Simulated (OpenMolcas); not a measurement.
**Run report: SiH₃O (charge +1), single-point calculation (part 1 of 2)**

The run: single-point calculation of SiH₃O, charge +1. Method and program: ACPF/STO-3G, RHF (OpenMolcas 26.06).

The run did not end well. The geometry is that of the parent species in another charge or spin state. The geometry comes from this level: GFN2-xTB.

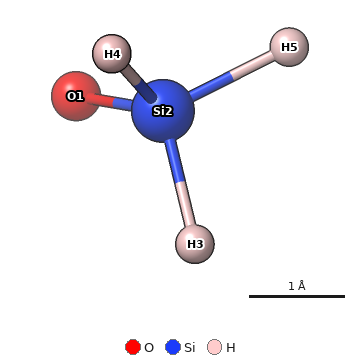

Figure 1. The structure as given in the input (ball-and-stick view, seen at a tilt; atoms are numbered from 1 in the order of the input).

Input:
```
&GATEWAY
 BASLIB
 $CurrDir
 COORD
 5
 bohr
 O     -2.67700493     0.50616314     1.30430787
 Si    -0.12443847     0.01481545     0.03754886
 H     -0.22799546    -0.45806961    -2.73535967
 H      1.29614425    -2.19068391     1.08268079
 H      1.73327570     2.12775603     0.31082215
 BASIS
 STO-3G
 GROUP
 NoSym

&SEWARD

&SCF
 CHARGE
 1
 THRESHOLDS
 1e-10 1e-07 1e-07 1e-05
 PRORBITALS
 1 1

&MOTRA
 FROZEN
 6

&GUGA
 ELECTRONS
 12
 SPIN
 1
 INACTIVE
 6
 ACTIVE
 0
 CIALL
 1

&CPF
 ACPF
```

Run as:
```bash
export MOLCAS_MEM=1860
pymolcas mol.inp > mol.log
```

Output:
```
--- Start Module: gateway ---

                                              &GATEWAY

                       available to each process: 1.9 GB of memory, 1 thread

 Basis Set     1 Label: O.STO-3G
 Basis set is read from library:.
 basistype.tbl is not found

 Basis Set     2 Label: SI.STO-3G
 Basis set is read from library:.
 basistype.tbl is not found

 Basis Set     3 Label: H.STO-3G
 Basis set is read from library:.
 basistype.tbl is not found

++    Symmetry information:
      ---------------------

                    Character Table for C1

                             E
                    a        1  x, y, xy, Rz, z, xz, Ry, yz, Rx, I
--

++    Basis set information:
      ----------------------

      Basis set label: O.STO-3G.........

      Electronic valence basis set:
      ------------------
      Associated Effective Charge   8.000000 au
      Associated Actual Charge      8.000000 au
      Nuclear Model: Point charge

      Shell  nPrim  nBasis  Cartesian Spherical Contaminant
         s       6       2        X
         p       3       1        X

      Basis set label: SI.STO-3G.........

      Electronic valence basis set:
      ------------------
      Associated Effective Charge  14.000000 au
      Associated Actual Charge     14.000000 au
      Nuclear Model: Point charge

      Shell  nPrim  nBasis  Cartesian Spherical Contaminant
         s       9       3        X
         p       6       2        X

      Basis set label: H.STO-3G.........

      Electronic valence basis set:
      ------------------
      Associated Effective Charge   1.000000 au
      Associated Actual Charge      1.000000 au
      Nuclear Model: Point charge

      Shell  nPrim  nBasis  Cartesian Spherical Contaminant
         s       3       1        X
--

++    Molecular structure info:
      -------------------------

                    ************************************************
                    **** Cartesian Coordinates / bohr, angstrom ****
                    ************************************************

     Center  Label                x              y              z                     x              y              z
        1      O1              -2.677005       0.506163       1.304308             -1.416610       0.267850       0.690210
        2      SI2             -0.124438       0.014815       0.037549             -0.065850       0.007840       0.019870
        3      H3              -0.227995      -0.458070      -2.735360             -0.120650      -0.242400      -1.447490
        4      H4               1.296144      -2.190684       1.082681              0.685890      -1.159260       0.572930
        5      H5               1.733276       2.127756       0.310822              0.917210       1.125960       0.164480

                    ***************************************
                    *    InterNuclear Distances / bohr    *
                    ***************************************

               1 O1            2 SI2           3 H3            4 H4            5 H5
    1 O1       0.000000
    2 SI2      2.891660        0.000000
    3 H3       4.821442        2.814847        0.000000
    4 H4       4.807080        2.823930        4.461209        0.000000
    5 H5       4.802828        2.826712        4.451101        4.408602        0.000000

                    *******************************************
                    *    InterNuclear Distances / angstrom    *
                    *******************************************

               1 O1            2 SI2           3 H3            4 H4            5 H5
    1 O1       0.000000
    2 SI2      1.530200        0.000000
    3 H3       2.551397        1.489553        0.000000
    4 H4       2.543797        1.494360        2.360770        0.000000
    5 H5       2.541547        1.495831        2.355421        2.332932        0.000000

                    **************************************
                    *    Valence Bond Angles / degree    *
                    **************************************
                          Atom centers                 Phi
                      1 O1       2 SI2      3 H3       115.32
                      1 O1       2 SI2      4 H4       114.50
                      1 O1       2 SI2      5 H5       114.25
                      3 H3       2 SI2      4 H4       104.59
                      3 H3       2 SI2      5 H5       104.18
                      4 H4       2 SI2      5 H5       102.56
--

            Nuclear Potential Energy             59.28088674 au

--- Stop Module: gateway /rc=_RC_ALL_IS_WELL_ ---

--- Start Module: seward ---

                                              &SEWARD

                       available to each process: 1.9 GB of memory, 1 thread

               SEWARD will generate:
                  Multipole Moment integrals up to order  2
                  Kinetic Energy integrals
                  Nuclear Attraction integrals (point charge)
                  One-Electron Hamiltonian integrals
                  Velocity integrals
                  Orbital angular momentum around ( -0.9251   0.1699   0.4375 )
                  Velocity quadrupole around ( -0.9251   0.1699   0.4375 )
                  Two-Electron Repulsion integrals

                   Integrals are discarded if absolute value <: 1.00E-14
                   Integral cutoff threshold is set to       <: 1.00E-16

            Nuclear Potential Energy             59.28088674 au

      Basis set specifications :
      Symmetry species         a
      Basis functions           17

--- Stop Module: seward /rc=_RC_ALL_IS_WELL_ ---

--- Start Module: scf ---

                                                &SCF

                       available to each process: 1.9 GB of memory, 1 thread

++    Input section:
      --------------

      Header of the integral files:

      Cartesian coordinates in angstrom:
      -----------------------------------------------------
      No.  Label        X            Y            Z
      -----------------------------------------------------
       1   O1        -1.41661000   0.26785000   0.69021000
       2   SI2       -0.06585000   0.00784000   0.01987000
       3   H3        -0.12065000  -0.24240000  -1.44749000
       4   H4         0.68589000  -1.15926000   0.57293000
       5   H5         0.91721000   1.12596000   0.16448000
      -----------------------------------------------------
      Nuclear repulsion energy =   59.28088674
--

++    Orbital specifications:
      -----------------------

      Symmetry species               1
                                     a
      Frozen orbitals                0
      Aufbau                        12
      Start temperature = 0.500
      End temperature   = 0.010
      Temperature Factor= 0.460
      Deleted orbitals               0
      Total number of orbitals      17
      Number of basis functions     17
--

      Molecular charge                           1.000

++    Optimization specifications:
      ----------------------------

      SCF Algorithm: Conventional
      Minimized density differences are used
      Number of density matrices in core                 5
      Maximum number of NDDO SCF iterations            400
      Maximum number of HF SCF iterations              400
      Threshold for SCF energy change             1.00E-10
      Threshold for density matrix                1.00E-07
      Threshold for Fock matrix                   1.00E-07
      Threshold for linear dependence             1.00E-09
      Threshold at which DIIS is turned on        1.50E-01
      Maximum depth in the DIIS procedure                5
      Maximum depth in the BFGS Hessian update          30
      Threshold at which QNR/C2DIIS is turned on  7.50E-02
      Threshold for Norm(delta) (QNR/C2DIIS)      1.00E-05
      All orbitals punched on: SCFORB
--

      Input vectors read from INPORB
      Orbital file label: *Guess orbitals

++ Convergence information
                                   SCF        iterations: Energy and convergence statistics

Iter     Tot. SCF        One-elec.       Two-elec.     Energy      Max Dij or  Max Fij      DNorm      TNorm      AccCon     Time
         Energy          Energy          Energy        Change      Delta Norm                                                in Sec.
   1  -357.318181920  -609.335844565   192.736775903   0.00E+00    7.40E-02*   2.99E-01*    7.75E+00   6.74E+01   None         0.
   2  -359.209231489  -614.597680588   196.107562356  -1.89E+00*   5.68E-01*   2.52E-01*    3.57E+00   6.75E+01   EDIIS        0.
   3  -359.211843143  -606.775823964   188.283094078  -2.61E-03*   1.36E-01*   2.73E-01*    2.84E+00   6.68E+01   EDIIS        0.
   4  -360.285562633  -614.055313875   194.488864500  -1.07E+00*   3.90E-01*   2.00E-01*    1.03E+00   6.74E+01   EDIIS        0.
   5  -360.296048999  -609.484821899   189.907886157  -1.05E-02*   5.22E-02*   8.50E-02*    6.71E-01   6.69E+01   EDIIS        0.
   6  -360.512655708  -612.019501585   192.225959134  -2.17E-01*   1.05E-01*   2.54E-02*    4.39E-01   6.72E+01   EDIIS        0.
   7  -360.702277807  -611.560173797   191.577009247  -1.90E-01*   1.83E-01*   9.16E-02*    8.11E-01   6.71E+01   EDIIS        0.
   8  -360.724062216  -611.320017913   191.315068955  -2.18E-02*   6.55E-02*   2.30E-02*    3.95E-01   6.71E+01   EDIIS        0.
   9  -360.729381905  -611.302030709   191.291762061  -5.32E-03*   5.24E-02*   1.09E-02*    8.56E-02   6.71E+01   EDIIS        0.

       Fermi aufbau procedure completed!
      nOcc=   12

  10  -360.730928428  -611.229628300   191.217813129  -1.55E-03*   2.44E-02*   1.87E-02*    3.15E-02   6.71E+01   c2DIIS       0.
  11  -360.731555635  -611.197717933   191.185275555  -6.27E-04*   3.99E-03*   2.23E-03*    1.46E-02   6.71E+01   QNRc2DIIS    0.
  12  -360.731582269  -611.172241411   191.159772399  -2.66E-05*   1.80E-03*   9.24E-04*    2.19E-03   6.71E+01   QNRc2DIIS    0.
  13  -360.731586881  -611.179619462   191.167145839  -4.61E-06*   1.41E-03*   3.20E-04*    5.46E-04   6.71E+01   QNRc2DIIS    0.
  14  -360.731587990  -611.183382186   191.170907454  -1.11E-06*   1.59E-04*   4.18E-05*    4.38E-04   6.71E+01   QNRc2DIIS    0.
  15  -360.731588016  -611.183357417   191.170882658  -2.64E-08*   8.33E-05*   2.39E-05*    1.65E-04   6.71E+01   QNRc2DIIS    0.
  16  -360.731588023  -611.183359454   191.170884688  -7.03E-09*   1.86E-04*   2.39E-05*    2.81E-05   6.71E+01   QNRc2DIIS    0.
  17  -360.731588034  -611.183386582   191.170911806  -1.07E-08*   1.32E-04*   4.40E-05*    2.46E-04   6.71E+01   QNRc2DIIS    0.
  18  -360.731588039  -611.183388725   191.170913943  -4.68E-09*   1.19E-04*   5.67E-05*    3.12E-05   6.71E+01   QNRc2DIIS    0.
  19  -360.731588042  -611.183391776   191.170916991  -3.25E-09*   1.86E-04*   6.56E-05*    1.59E-03   6.71E+01   QNRc2DIIS    0.
  20  -360.731588055  -611.183393096   191.170918298  -1.34E-08*   1.11E-03*   6.65E-05*    8.78E-04   6.71E+01   QNRc2DIIS    0.
  21  -360.731588144  -611.183373127   191.170898240  -8.83E-08*   4.34E-04*   3.26E-05*    1.15E-02   6.71E+01   QNRc2DIIS    0.
  22  -360.731588174  -611.183375247   191.170900330  -3.03E-08*   1.48E-03*   3.81E-05*    5.66E-03   6.71E+01   QNRc2DIIS    0.
  23  -360.731588211  -611.183380979   191.170906025  -3.68E-08*   5.46E-04*   1.15E-04*    3.09E-02   6.71E+01   QNRc2DIIS    0.
  24  -360.731588278  -611.183386380   191.170911359  -6.74E-08*   3.19E-02*   9.51E-05*    1.47E-04   6.71E+01   QNRc2DIIS    0.
  25  -360.731589904  -611.183456585   191.170979938  -1.63E-06*   1.42E-03*   1.47E-05*    1.30E-02   6.71E+01   QNRc2DIIS    0.
  26  -360.731589909  -611.183482903   191.171006251  -5.15E-09*   1.34E-04*   5.45E-06*    1.67E-02   6.71E+01   QNRc2DIIS    0.
  27  -360.731589910  -611.183488755   191.171012103  -5.49E-10*   4.55E-05*   1.31E-06*    3.67E-03   6.71E+01   QNRc2DIIS    0.
  28  -360.731589910  -611.183488353   191.171011701  -3.85E-11    8.78E-06    5.60E-07*    7.34E-04   6.71E+01   QNRc2DIIS    0.
  29  -360.731589910  -611.183487807   191.171011154  -3.87E-12    1.42E-06    2.15E-07*    9.40E-05   6.71E+01   QNRc2DIIS    0.
  30  -360.731589910  -611.183487921   191.171011269  -3.41E-13    8.06E-08    1.27E-08     2.79E-02   6.71E+01   QNRc2DIIS    0.

       Convergence after  30 Iterations
--

 *****************************************************************************************************************************
 *                                             SCF/KS-DFT Program, Final results                                             *
 *                                                       Final Results                                                       *
 *****************************************************************************************************************************

::    Total SCF energy                               -360.7315899095
      One-electron energy                            -611.1834879210
      Two-electron energy                             191.1710112687
      Nuclear repulsion energy                         59.2808867428
      Kinetic energy (interpolated)                   355.4100521251
      Virial theorem                                    1.0149729524
      Total spin, S(S+1)                                0.0000000000
      Total spin, S                                     0.0000000000
      Max non-diagonal density matrix element           0.0000001187
      Max non-diagonal Fock matrix element              0.0000000356

      All orbitals with orbital energies smaller than  E(LUMO)+0.5 are printed

++    Molecular orbitals:
      -------------------

      Title: SCF orbitals

      Molecular orbitals for symmetry species 1: a

          Orbital            1         2         3         4         5         6         7         8         9        10
          Energy          -68.3302  -20.8693   -6.3169   -4.3450   -4.3411   -4.3393   -1.6903   -1.0097   -0.9222   -0.8585
          Occ. No.          2.0000    2.0000    2.0000    2.0000    2.0000    2.0000    2.0000    2.0000    2.0000    2.0000

          Orbital           11        12        13        14
          Energy           -0.7294   -0.6688   -0.3118    0.1570
          Occ. No.          2.0000    2.0000    0.0000    0.0000

--

++    Molecular charges:
      ------------------

      Mulliken charges per centre and basis function type
      ---------------------------------------------------

                O1      SI2     H3      H4      H5
      1s       3.9631  5.1243  1.0474  0.9533  0.9179
      2px      1.7213  2.4610  0.0000  0.0000  0.0000
      2pz      1.9092  2.7655  0.0000  0.0000  0.0000
      2py      0.2885  2.8486  0.0000  0.0000  0.0000
      Total    7.8821 13.1993  1.0474  0.9533  0.9179

      N-E      0.1179  0.8007 -0.0474  0.0467  0.0821

      Total electronic charge=   24.000000

      Total            charge=    1.000000
--

++    Molecular properties:
      ---------------------

      Charge (e):
                      =    1.0000
      Dipole Moment (debye):
      Origin of the operator (angstrom)=   -0.4896    0.0899    0.2315
                   X=  8.3969E-01               Y=  2.1709E-01               Z=  4.5640E-01           Total=  9.8005E-01
      Center of Charge (angstrom)
                     X=   -0.31473698               Y=    0.13511556               Z=    0.32653540
      Quadrupole Moment (debye*angstrom):
      Origin of the operator (angstrom)=   -0.4896    0.0899    0.2315
                  XX= -1.3603E+01              XY=  3.2860E-01              XZ= -2.5658E-01              YY= -1.3561E+01
                  YZ= -2.5012E-01              ZZ= -1.6207E+01
      In traceless form (debye*angstrom)
                  XX=  1.2812E+00              XY=  4.9290E-01              XZ= -3.8486E-01              YY=  1.3440E+00
                  YZ= -3.7519E-01              ZZ= -2.6251E+00
--

--- Stop Module: scf /rc=_RC_ALL_IS_WELL_ ---

--- Start Module: motra ---

                                               &MOTRA

                       available to each process: 1.9 GB of memory, 1 thread

      *** WARNING: Default frozen orbitals is overwritten by user input.
      *** Default values:   3

      Header of the integral files:

      Header of MO coefficients source file:
      * SCF orbitals

      Cartesian coordinates in angstrom:
      -----------------------------------------------------
      No.  Label        X            Y            Z
      -----------------------------------------------------
       1   O1        -1.41661000   0.26785000   0.69021000
       2   SI2       -0.06585000   0.00784000   0.01987000
       3   H3        -0.12065000  -0.24240000  -1.44749000
       4   H4         0.68589000  -1.15926000   0.57293000
       5   H5         0.91721000   1.12596000   0.16448000
      -----------------------------------------------------
      Nuclear repulsion energy =   59.28088674

      Orbital specifications:
      -----------------------

      Symmetry species:              1
      Number of basis functions:    17
      Frozen orbitals:               6
      Deleted orbitals:              0
      Number of orbitals used:      11

       SYMMETRY  BASIS FUNCTIONS       ORBITALS      INTEGRALS   CPU(SEC)  I/O(SEC)
        1 1 1 1   17  17  17  17    11  11  11  11        2211       0.00      0.00

       TOTAL CPU TIME(SEC)    0.00TOTAL I/O TIME(SEC)    0.00

--- Stop Module: motra /rc=_RC_ALL_IS_WELL_ ---

--- Start Module: guga ---

                                               &GUGA

                       available to each process: 1.9 GB of memory, 1 thread
```

Timing: the OpenMolcas run behind this (5 atoms in its input) lasted 1.6 s of wall time on one thread of Arm Neoverse V2. The host was shared with other jobs.
